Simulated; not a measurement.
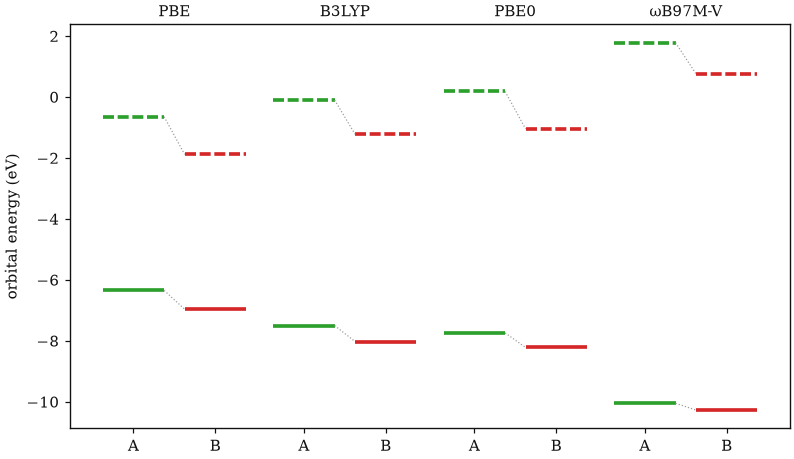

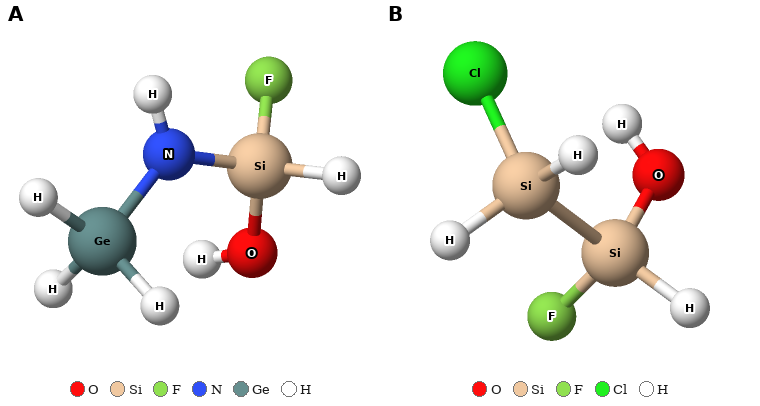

One change: A, GeSiNH₆OF (SMILES O[Si@@H](F)[NH][GeH3]), becomes B, Si₂H₄OClF (SMILES O[Si@H](F)[SiH2]Cl). GeNH₄ (bound through N) on Si is replaced by SiH₂Cl (bound through Si). HOMO (solid) and LUMO (dashed) computed in def2-TZVPP at PBE0-D4/def2-TZVP geometries, both minima by their frequencies, gas phase. Empty levels above zero depend strongly on the basis.

Question: What does the change do to HOMO and LUMO?

Answer: PBE: the HOMO falls by 0.61 eV, the LUMO falls by 1.24 eV, and the separation goes from 5.70 to 5.08 eV. B3LYP: the HOMO falls by 0.52 eV, the LUMO falls by 1.12 eV, and the separation goes from 7.40 to 6.80 eV. PBE0: the HOMO falls by 0.48 eV, the LUMO falls by 1.23 eV, and the separation goes from 7.92 to 7.17 eV. ωB97M-V: the HOMO falls by 0.22 eV, the LUMO falls by 1.03 eV, and the separation goes from 11.83 to 11.03 eV.

Question: Do the functionals agree on the effect?

Answer: They agree on the direction for both levels; the HOMO shift lies between −0.61 and −0.22 eV and the LUMO shift between −1.24 and −1.03 eV, while the separations themselves differ by up to 6.1 eV between functionals.

Known limits of this run: one conformer of each flexible molecule.
